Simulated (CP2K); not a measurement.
# 1,2,4-triazole: C 1s absorption

The C K edge of one free molecule of 1,2,4-triazole (C₂H₃N₃), computed by linear-response time-dependent DFT in CP2K (PBE with 45 % exact exchange, aug-cc-pVDZ basis) at a relaxed geometry; the core level is corrected by the GW2X method. Each line is drawn as a Gaussian of 0.5 eV full width. Dashed lines mark the ionisation thresholds.

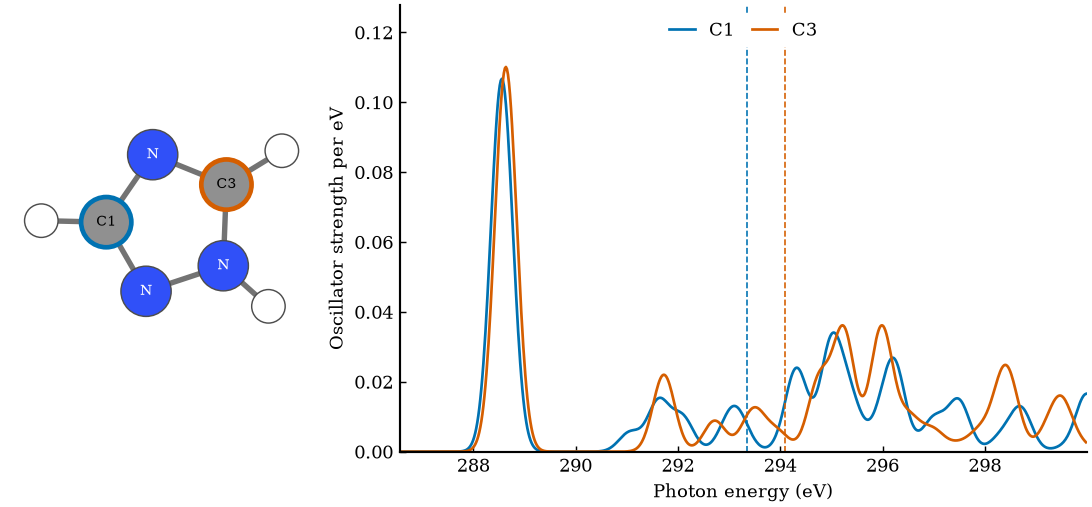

The first maxima lie at 288.6 eV for C1 (bonded to two N and H) and 288.6 eV for C3 (bonded to two N and H). The level of C3 is the deepest: its ionisation energy, 294.1 eV, exceeds that of C1 by 0.7 eV. Against measured spectra such C 1s lines come out up to 2.5 eV too high, by how much varies from molecule to molecule. Vibrations aren't included. Past the threshold the finite basis replaces the continuum by separate lines, which shouldn't be read one by one.

Measured cost: 16 s on 2 threads of Arm Neoverse V2, shared host (CP2K, core-level spectrum, PBEh(45%), all-electron, C2H3N3, 8 atoms, basis aug-cc-pVDZ).
